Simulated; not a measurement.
# C2H10AlClSi2: molecular dynamics

Aim: follow the molecule's vibrations and see whether its bonds hold. The start is relaxed first. Runs: 160 steps of 0.25 fs at constant energy (fourth-order Milne integrator), with velocities drawn for 500 K; 245 steps of 0.5 fs under a Langevin thermostat at 1000 K. SMILES of the start: C[Si]([AlH2])([SiH3])CCl.

Method: RKS PBE/STO-3G.

### Step 1. The system as given

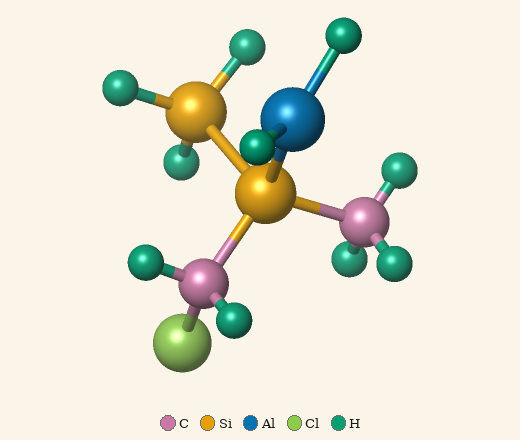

The starting structure, seen from a free direction (carbon pink, silicon amber, aluminium blue, chlorine green, hydrogen teal).

Structure file:

```xyz
16

C    -0.6567   -1.3300   -1.2143
Si   -0.1255   -0.0409    0.0343
Al   -0.3970   -0.9490    2.1816
Si    2.1094    0.4347   -0.3150
C    -1.1402    1.5166   -0.1016
Cl   -0.9995    2.2407   -1.7141
H    -0.0873   -2.2159   -1.1191
H    -1.7404   -1.4894   -1.0639
H    -0.5643   -0.8559   -2.2046
H     0.4087   -2.2932    2.6051
H    -1.3050   -0.2192    3.2883
H     2.5077    1.4086    0.7066
H     2.7726   -0.7857   -0.2045
H     2.1752    0.9964   -1.6429
H    -0.7816    2.2417    0.6697
H    -2.1991    1.3178    0.1389
```

### Step 2. Relaxing the start

input.yaml

```yaml
crystal:
  periodic: [false, false, false]
  atoms:
    - { symbol: C, position_ang: [-0.6567, -1.33, -1.2143] }
    - { symbol: Si, position_ang: [-0.1255, -0.0409, 0.0343] }
    - { symbol: Al, position_ang: [-0.397, -0.949, 2.1816] }
    - { symbol: Si, position_ang: [2.1094, 0.4347, -0.315] }
    - { symbol: C, position_ang: [-1.1402, 1.5166, -0.1016] }
    - { symbol: Cl, position_ang: [-0.9995, 2.2407, -1.7141] }
    - { symbol: H, position_ang: [-0.0873, -2.2159, -1.1191] }
    - { symbol: H, position_ang: [-1.7404, -1.4894, -1.0639] }
    - { symbol: H, position_ang: [-0.5643, -0.8559, -2.2046] }
    - { symbol: H, position_ang: [0.4087, -2.2932, 2.6051] }
    - { symbol: H, position_ang: [-1.305, -0.2192, 3.2883] }
    - { symbol: H, position_ang: [2.5077, 1.4086, 0.7066] }
    - { symbol: H, position_ang: [2.7726, -0.7857, -0.2045] }
    - { symbol: H, position_ang: [2.1752, 0.9964, -1.6429] }
    - { symbol: H, position_ang: [-0.7816, 2.2417, 0.6697] }
    - { symbol: H, position_ang: [-2.1991, 1.3178, 0.1389] }
basis:
  gaussian: { orbitals: STO-3G }
hamiltonian:
  xc: pbe
relax:
  f_tol: 0.02
  max_steps: 40
output:
  orbitals: {}
```

The run is started by

```sh
dft run input.yaml --threads 1 --pin off --max-ram 2048MiB --backend cpu --events-out ev --progress --plain --runs-dir out
```

What it wrote, shortened:

```text
Warning: RAYON_NUM_THREADS=1 ignored (pool sized by the plan → 1); use --threads N
[...]
Functional definition: PBE
[...]
748 factors; integrals over basis functions are off by at most 1.4e-5 eV
[...]
mean field -36666.40575028 eV, -1347.4655579404 hartree, gradient 2.8e-5 eV, S^2 0.000000; 0 other end points of the search recorded, 0 dependent functions left out
[...]
reference -36666.40578035 eV, -1347.4655590455 hartree; 40, 40 occupied and 16, 16 virtual orbitals, 748 factors
relax step   1: F+E_penalty+E_count = -36666.40575028 eV  Δ(F+E_penalty+E_count) = +0.000e0 eV  max|allowed force component| = 2.621e0 eV/Å  Δτ_max = 0.0000 Å  (22 SCF iters, accepted)
[...]
relax step   3: F+E_penalty+E_count = -36667.09949535 eV  Δ(F+E_penalty+E_count) = -1.229e-1 eV  max|allowed force component| = 4.979e-1 eV/Å  Δτ_max = 0.0898 Å  (25 SCF iters, accepted)
[...]
relax step   5: F+E_penalty+E_count = -36667.11098591 eV  Δ(F+E_penalty+E_count) = -1.296e-3 eV  max|allowed force component| = 2.455e-2 eV/Å  Δτ_max = 0.0150 Å  (25 SCF iters, accepted)
[...]
relax step   7: F+E_penalty+E_count = -36667.10745791 eV  Δ(F+E_penalty+E_count) = +4.684e-3 eV  max|allowed force component| = 2.754e-1 eV/Å  Δτ_max = 0.1958 Å  (23 SCF iters, rejected (line search))
[...]
relax step   9: F+E_penalty+E_count = -36667.11235243 eV  Δ(F+E_penalty+E_count) = -2.109e-4 eV  max|allowed force component| = 9.150e-3 eV/Å  Δτ_max = 0.0077 Å  (19 SCF iters, accepted)
[...]
relax step  10: F+E_penalty+E_count = -36667.11265859 eV  Δ(F+E_penalty+E_count) = -3.062e-4 eV  max|allowed force component| = 5.240e-2 eV/Å  Δτ_max = 0.0804 Å  (24 SCF iters, accepted)
[...]
748 factors; integrals over basis functions are off by at most 1.3e-5 eV
mean field -36667.11286833 eV, -1347.4915440494 hartree, gradient 1.7e-5 eV, S^2 0.000000; 0 other end points of the search recorded, 0 dependent functions left out
[...]
reference -36667.11289850 eV, -1347.4915451580 hartree; 40, 40 occupied and 16, 16 virtual orbitals, 748 factors
```

### Step 3. The output, continued: start relaxed

Output, continued:

```text
relax step  11: F+E_penalty+E_count = -36667.11286833 eV  Δ(F+E_penalty+E_count) = -2.097e-4 eV  max|allowed force component| = 3.741e-2 eV/Å  Δτ_max = 0.0106 Å  (18 SCF iters, accepted)
these checks for a lower state are left out or cut short: starts, cluster_reference, orbital_swaps, neighbouring_geometries, increment
748 factors; integrals over basis functions are off by at most 1.3e-5 eV
mean field -36667.11327612 eV, -1347.4915590355 hartree, gradient 9.6e-6 eV, S^2 0.000000; 0 other end points of the search recorded, 0 dependent functions left out
the calculation of the forces begins
reference -36667.11330629 eV, -1347.4915601441 hartree; 40, 40 occupied and 16, 16 virtual orbitals, 748 factors
relax step  12: F+E_penalty+E_count = -36667.11327612 eV  Δ(F+E_penalty+E_count) = -4.078e-4 eV  max|allowed force component| = 4.035e-3 eV/Å  Δτ_max = 0.0279 Å  (25 SCF iters, accepted)
these checks for a lower state are left out or cut short: starts, cluster_reference, orbital_swaps, neighbouring_geometries, increment
748 factors; integrals over basis functions are off by at most 1.3e-5 eV
mean field evaluation 96: about -36667.1137 eV, gradient 2.6e-5 eV
mean field -36667.11373243 eV, -1347.4915758043 hartree, gradient 2.6e-5 eV, S^2 0.000000; 0 other end points of the search recorded, 0 dependent functions left out
the calculation of the forces begins
reference -36667.11376264 eV, -1347.4915769147 hartree; 40, 40 occupied and 16, 16 virtual orbitals, 748 factors
relax step  13: F+E_penalty+E_count = -36667.11373243 eV  Δ(F+E_penalty+E_count) = -4.563e-4 eV  max|allowed force component| = 3.882e-2 eV/Å  Δτ_max = 0.0819 Å  (23 SCF iters, accepted)
these checks for a lower state are left out or cut short: starts, cluster_reference, orbital_swaps, neighbouring_geometries, increment
748 factors; integrals over basis functions are off by at most 1.3e-5 eV
mean field -36667.11390235 eV, -1347.4915820488 hartree, gradient 1.4e-5 eV, S^2 0.000000; 0 other end points of the search recorded, 0 dependent functions left out
the calculation of the forces begins
reference -36667.11393258 eV, -1347.4915831597 hartree; 40, 40 occupied and 16, 16 virtual orbitals, 748 factors
relax step  14: F+E_penalty+E_count = -36667.11390235 eV  Δ(F+E_penalty+E_count) = -1.699e-4 eV  max|allowed force component| = 3.602e-2 eV/Å  Δτ_max = 0.0121 Å  (18 SCF iters, accepted)
these checks for a lower state are left out or cut short: starts, cluster_reference, orbital_swaps, neighbouring_geometries, increment
748 factors; integrals over basis functions are off by at most 1.3e-5 eV
mean field -36667.11416103 eV, -1347.4915915553 hartree, gradient 8.3e-6 eV, S^2 0.000000; 0 other end points of the search recorded, 0 dependent functions left out
the calculation of the forces begins
reference -36667.11419130 eV, -1347.4915926676 hartree; 40, 40 occupied and 16, 16 virtual orbitals, 748 factors
relax step  15: F+E_penalty+E_count = -36667.11416103 eV  Δ(F+E_penalty+E_count) = -2.587e-4 eV  max|allowed force component| = 1.565e-2 eV/Å  Δτ_max = 0.0372 Å  (24 SCF iters, accepted)
these checks for a lower state are left out or cut short: starts, cluster_reference, orbital_swaps, neighbouring_geometries, increment
748 factors; integrals over basis functions are off by at most 1.3e-5 eV
mean field -36667.11426371 eV, -1347.4915953287 hartree, gradient 8.8e-6 eV, S^2 0.000000; 0 other end points of the search recorded, 0 dependent functions left out
the calculation of the forces begins
reference -36667.11429402 eV, -1347.4915964426 hartree; 40, 40 occupied and 16, 16 virtual orbitals, 748 factors
relax step  16: F+E_penalty+E_count = -36667.11426371 eV  Δ(F+E_penalty+E_count) = -1.027e-4 eV  max|allowed force component| = 2.545e-2 eV/Å  Δτ_max = 0.0490 Å  (24 SCF iters, accepted)
these checks for a lower state are left out or cut short: starts, cluster_reference, orbital_swaps, neighbouring_geometries, increment
748 factors; integrals over basis functions are off by at most 1.3e-5 eV
mean field -36667.11432820 eV, -1347.4915976985 hartree, gradient 1.9e-5 eV, S^2 0.000000; 0 other end points of the search recorded, 0 dependent functions left out
the calculation of the forces begins
reference -36667.11435852 eV, -1347.4915988127 hartree; 40, 40 occupied and 16, 16 virtual orbitals, 748 factors
relax step  17: F+E_penalty+E_count = -36667.11432820 eV  Δ(F+E_penalty+E_count) = -6.449e-5 eV  max|allowed force component| = 2.586e-2 eV/Å  Δτ_max = 0.0149 Å  (18 SCF iters, accepted)
these checks for a lower state are left out or cut short: starts, cluster_reference, orbital_swaps, neighbouring_geometries, increment
748 factors; integrals over basis functions are off by at most 1.4e-5 eV
mean field -36667.11432964 eV, -1347.4915977514 hartree, gradient 5.3e-5 eV, S^2 0.000000; 0 other end points of the search recorded, 0 dependent functions left out
the calculation of the forces begins
reference -36667.11435995 eV, -1347.4915988655 hartree; 40, 40 occupied and 16, 16 virtual orbitals, 748 factors
relax step  18: F+E_penalty+E_count = -36667.11432964 eV  Δ(F+E_penalty+E_count) = -1.438e-6 eV  max|allowed force component| = 1.680e-2 eV/Å  Δτ_max = 0.0042 Å  (17 SCF iters, accepted)
748 factors; integrals over basis functions are off by at most 1.4e-5 eV
mean field evaluation 128: about -36667.1143 eV, gradient 5.3e-5 eV
mean field -36667.11432964 eV, -1347.4915977514 hartree, gradient 5.3e-5 eV, S^2 0.000000; 1 other end points of the search recorded, 0 dependent functions left out
the calculation of the forces begins
reference -36667.11435995 eV, -1347.4915988655 hartree; 40, 40 occupied and 16, 16 virtual orbitals, 748 factors
Total energy: -36667.11435995 eV, -1347.4915988655 hartree
Atom 0 at    -0.690890    -1.285104    -1.229319 Å, force    -0.004095     0.003699     0.003131 eV/Å
Atom 1 at    -0.088758    -0.111865     0.135717 Å, force    -0.001825    -0.007029    -0.009785 eV/Å
Atom 2 at    -0.388841    -0.987434     2.255269 Å, force     0.016805    -0.000367     0.010133 eV/Å
Atom 3 at     2.061296     0.457484    -0.309394 Å, force     0.013953     0.005927     0.008567 eV/Å
Atom 4 at    -1.146138     1.470448    -0.040397 Å, force    -0.001417     0.001680    -0.001532 eV/Å
Atom 5 at    -0.978230     2.306841    -1.701082 Å, force     0.000065     0.000228    -0.000130 eV/Å
Atom 6 at    -0.092324    -2.211470    -1.259670 Å, force     0.001410    -0.001390     0.000142 eV/Å
Atom 7 at    -1.745226    -1.575921    -1.081907 Å, force    -0.000129    -0.001358    -0.001414 eV/Å
Atom 8 at    -0.617276    -0.805081    -2.220102 Å, force     0.000327    -0.000129    -0.000682 eV/Å
Atom 9 at     0.036393    -2.410823     2.550554 Å, force    -0.005475     0.000547    -0.004695 eV/Å
Atom 10 at    -0.978255    -0.135871     3.360885 Å, force    -0.005634     0.001059    -0.004711 eV/Å
Atom 11 at     2.483579     1.577838     0.520258 Å, force    -0.000345    -0.004709    -0.004917 eV/Å
Atom 12 at     2.955201    -0.651381    -0.002620 Å, force    -0.005613     0.004421    -0.001076 eV/Å
Atom 13 at     2.278538     0.822377    -1.701422 Å, force    -0.007970    -0.003512     0.005430 eV/Å
Atom 14 at    -0.879807     2.250392     0.703140 Å, force     0.001017     0.000343     0.001434 eV/Å
Atom 15 at    -2.232262     1.266870     0.064590 Å, force    -0.001073     0.000590     0.000105 eV/Å
Dipole moment:    -0.041508    -0.411770     0.579406 e Å
```

Wall time 98 s (1 thread of Arm Neoverse V1, shared host); peak memory 0.17 GiB.

Step by step:

| step | energy from step 1 (eV) | largest force component (eV/Å) |
| --- | --- | --- |
| 1 | 0.0000 | 2.6207 |
| 2 | -0.5709 | 1.3181 |
| 3 | -0.6937 | 0.4979 |
| 4 | -0.7039 | 0.1267 |
| 5 | -0.7052 | 0.0246 |
| 6 | -0.7064 | 0.0216 |
| 7x | -0.7017 | 0.2754 |
| 8x | -0.7062 | 0.0537 |
| 9 | -0.7066 | 0.0092 |
| 10 | -0.7069 | 0.0524 |
| 11 | -0.7071 | 0.0374 |
| 12 | -0.7075 | 0.0040 |
| 13 | -0.7080 | 0.0388 |
| 14 | -0.7082 | 0.0360 |
| 15 | -0.7084 | 0.0156 |
| 16 | -0.7085 | 0.0254 |
| 17 | -0.7086 | 0.0259 |
| 18 | -0.7086 | 0.0168 |

Step 1 is the start. 2 steps were tried and not accepted (7, 8; marked x where the table lists them).

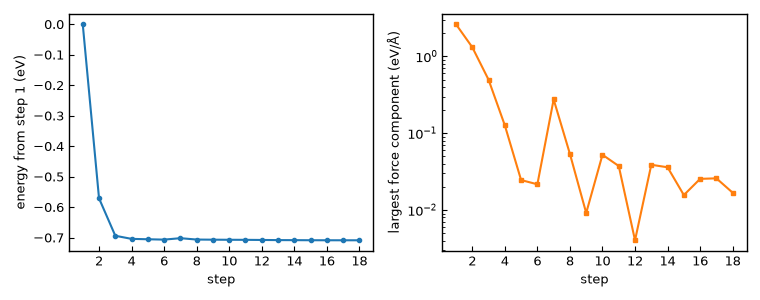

Energy and largest force along the relaxation.

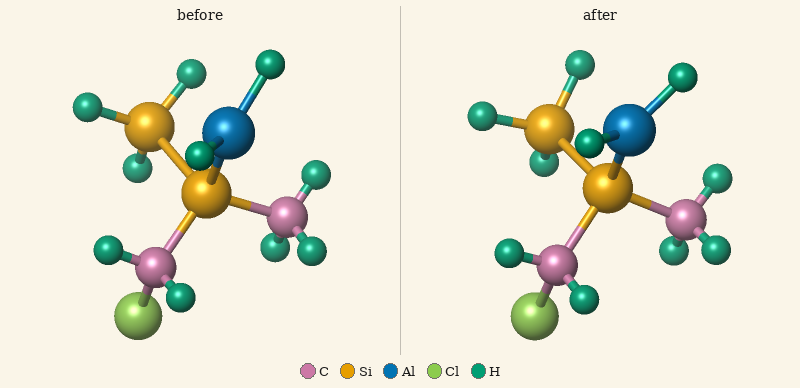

The structure before (left) and after (right), drawn at the same scale.

After: Bond lengths (14 of 15 bonds, heavy atoms first): C1–Si2 1.898 Å, Si2–Al3 2.313 Å, Si2–Si4 2.268 Å, Si2–C5 1.911 Å, C5–Cl6 1.867 Å, C1–H7 1.103 Å, C1–H8 1.104 Å, C1–H9 1.103 Å, Al3–H10 1.515 Å, Al3–H11 1.515 Å, Si4–H12 1.457 Å, Si4–H13 1.457 Å, Si4–H14 1.455 Å, C5–H15 1.110 Å. Angles (14 of 27 angles, heavy atoms first): C1–Si2–Al3 112.6°, C1–Si2–Si4 108.3°, C1–Si2–C5 105.7°, Al3–Si2–Si4 113.4°, Al3–Si2–C5 109.0°, Si4–Si2–C5 107.4°, Si2–C5–Cl6 113.8°, Si2–C1–H7 111.5°, Si2–C1–H8 111.7°, Si2–C1–H9 110.8°, Si2–Al3–H10 119.9°, Si2–Al3–H11 120.4°, Si2–Si4–H12 110.9°, Si2–Si4–H13 110.4°.

### Step 4. Run 1

160 steps of 0.25 fs at constant energy (fourth-order milne integrator), with velocities drawn for 500 K, from the relaxed start. H is given a mass of 3.016 u.

input.yaml

```yaml
crystal:
  periodic: [false, false, false]
  atoms:
    - { symbol: C, position_ang: [-0.69089, -1.285104, -1.229319] }
    - { symbol: Si, position_ang: [-0.088758, -0.111865, 0.135717] }
    - { symbol: Al, position_ang: [-0.388841, -0.987434, 2.255269] }
    - { symbol: Si, position_ang: [2.061296, 0.457484, -0.309394] }
    - { symbol: C, position_ang: [-1.146138, 1.470448, -0.040397] }
    - { symbol: Cl, position_ang: [-0.97823, 2.306841, -1.701082] }
    - { symbol: H, position_ang: [-0.092324, -2.21147, -1.25967] }
    - { symbol: H, position_ang: [-1.745226, -1.575921, -1.081907] }
    - { symbol: H, position_ang: [-0.617276, -0.805081, -2.220102] }
    - { symbol: H, position_ang: [0.036393, -2.410823, 2.550554] }
    - { symbol: H, position_ang: [-0.978255, -0.135871, 3.360885] }
    - { symbol: H, position_ang: [2.483579, 1.577838, 0.520258] }
    - { symbol: H, position_ang: [2.955201, -0.651381, -0.00262] }
    - { symbol: H, position_ang: [2.278538, 0.822377, -1.701422] }
    - { symbol: H, position_ang: [-0.879807, 2.250392, 0.70314] }
    - { symbol: H, position_ang: [-2.232262, 1.26687, 0.06459] }
basis:
  gaussian: { orbitals: STO-3G }
hamiltonian:
  xc: pbe
md:
  timestep: 0.25
  n_steps: 160
  ensemble: nve_milne
  temperature: 500.0
  initial_velocities: maxwell_boltzmann
  seed: 752978
  masses: [{ species: H, mass: 3.016 }]
```

The run is started by

```sh
dft run input.yaml --threads 1 --pin off --max-ram 2048MiB --backend cpu --events-out ev --progress --plain --runs-dir out
```

What it wrote, shortened:

```text
Warning: RAYON_NUM_THREADS=1 ignored (pool sized by the plan → 1); use --threads N
[...]
[... 1 set-up line as earlier in the session ...]
[...]
747 factors; integrals over basis functions are off by at most 1.2e-5 eV
[...]
mean field -36667.11431043 eV, -1347.4915970455 hartree, gradient 4.6e-5 eV, S^2 0.000000; 0 other end points of the search recorded, 0 dependent functions left out
[...]
reference -36667.11434066 eV, -1347.4915981567 hartree; 40, 40 occupied and 16, 16 virtual orbitals, 747 factors
md step     0: t =     0.00 fs  T =   500.0 K  F+E_penalty+E_count = -36667.11431043 eV  E_kin = 0.904820 eV  conserved = -36666.20949044 eV  (22 SCF iters)
[...]
md step    20: t =     5.00 fs  T =   323.6 K  F+E_penalty+E_count = -36666.79508458 eV  E_kin = 0.585594 eV  conserved = -36666.20949040 eV  (20 SCF iters)
[...]
md step    40: t =    10.00 fs  T =   263.4 K  F+E_penalty+E_count = -36666.68612191 eV  E_kin = 0.476631 eV  conserved = -36666.20949100 eV  (19 SCF iters)
[...]
md step    60: t =    15.00 fs  T =   287.0 K  F+E_penalty+E_count = -36666.72883612 eV  E_kin = 0.519344 eV  conserved = -36666.20949166 eV  (20 SCF iters)
[...]
md step    78: t =    19.50 fs  T =   298.0 K  F+E_penalty+E_count = -36666.74871258 eV  E_kin = 0.539221 eV  conserved = -36666.20949140 eV  (20 SCF iters)
md step    79: t =    19.75 fs  T =   301.8 K  F+E_penalty+E_count = -36666.75560809 eV  E_kin = 0.546117 eV  conserved = -36666.20949124 eV  (20 SCF iters)
```

### Step 5. More of the same log: dynamics from the start

Output, continued, shortened:

```text
md step    80: t =    20.00 fs  T =   306.3 K  F+E_penalty+E_count = -36666.76371496 eV  E_kin = 0.554224 eV  conserved = -36666.20949119 eV  (20 SCF iters)
[...]
md step   100: t =    25.00 fs  T =   316.2 K  F+E_penalty+E_count = -36666.78176859 eV  E_kin = 0.572278 eV  conserved = -36666.20949058 eV  (20 SCF iters)
[...]
md step   120: t =    30.00 fs  T =   342.1 K  F+E_penalty+E_count = -36666.82862877 eV  E_kin = 0.619138 eV  conserved = -36666.20949059 eV  (20 SCF iters)
[...]
md step   140: t =    35.00 fs  T =   266.7 K  F+E_penalty+E_count = -36666.69219955 eV  E_kin = 0.482708 eV  conserved = -36666.20949123 eV  (19 SCF iters)
[...]
md step   159: t =    39.75 fs  T =   215.5 K  F+E_penalty+E_count = -36666.59940653 eV  E_kin = 0.389916 eV  conserved = -36666.20949083 eV  (17 SCF iters)
[...]
Atom 6 at     0.044710    -2.219327    -0.988585 Å, force    -0.536141    -0.321226     0.209606 eV/Å
Atom 7 at    -1.680219    -1.544724    -0.901458 Å, force    -0.497189    -0.704644    -0.496363 eV/Å
Atom 8 at    -0.428732    -0.970192    -2.154930 Å, force    -0.792559    -0.411384     0.965024 eV/Å
Atom 9 at     0.326253    -2.312885     2.540595 Å, force     0.048198     0.183963    -0.192008 eV/Å
Atom 10 at    -1.568299    -0.621673     3.151638 Å, force     0.737141    -0.138140    -0.718147 eV/Å
Atom 11 at     2.765321     1.584633     0.273445 Å, force    -0.510097    -0.177406    -0.413678 eV/Å
Atom 12 at     2.937468    -0.671151     0.437409 Å, force    -0.430875     0.357198    -0.844371 eV/Å
Atom 13 at     2.484175     0.333869    -1.782217 Å, force    -0.122880    -0.071459     0.878425 eV/Å
Atom 14 at    -0.796170     2.407340     0.733133 Å, force     0.505920    -0.032742    -0.556731 eV/Å
Atom 15 at    -2.147658     1.472213     0.150254 Å, force     0.487533    -0.403434     0.199919 eV/Å
Dipole moment:     0.002230    -0.319375     0.511191 e Å
```

Wall time 13 min (1 thread of Arm Neoverse V1, shared host); peak memory 0.11 GiB.

### Step 6. Frames and traces

The trajectory, every 12 steps (energies from step 0):

| time (fs) | T (K) | potential energy change (meV/atom) | total energy change (meV/atom) |
| --- | --- | --- | --- |
| 0.0 | 500 | 0.0 | 0.00 |
| 3.0 | 390 | 12.5 | 0.00 |
| 6.0 | 315 | 20.9 | 0.00 |
| 9.0 | 283 | 24.5 | 0.00 |
| 12.0 | 245 | 28.9 | 0.00 |
| 15.0 | 287 | 24.1 | 0.00 |
| 18.0 | 291 | 23.6 | 0.00 |
| 21.0 | 328 | 19.5 | 0.00 |
| 24.0 | 338 | 18.3 | 0.00 |
| 27.0 | 288 | 24.0 | 0.00 |
| 30.0 | 342 | 17.9 | 0.00 |
| 33.0 | 324 | 19.9 | 0.00 |
| 36.0 | 250 | 28.2 | 0.00 |
| 39.0 | 223 | 31.3 | 0.00 |
| 40.0 | 213 | 32.4 | 0.00 |

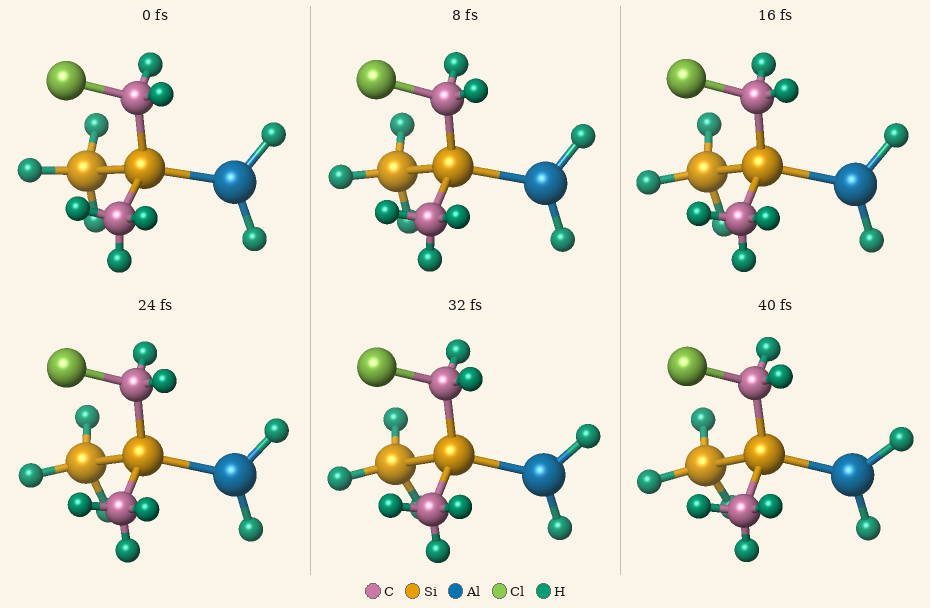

Six frames of the run, seen from a free direction. Sticks join atoms within a bonding distance in each frame.

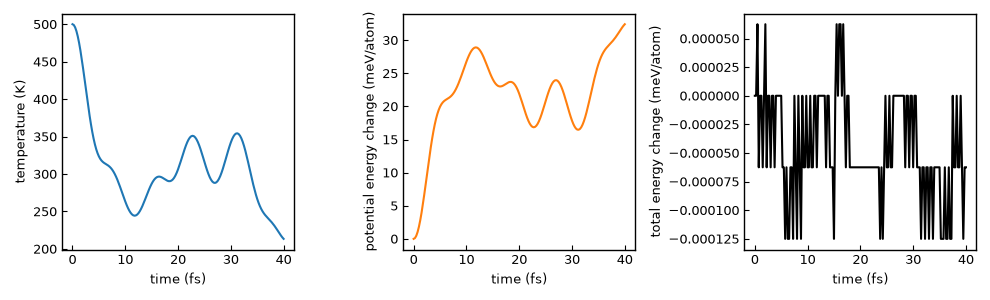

Traces against time; each panel has its own scale.

(Continued in part 2 of 2.)
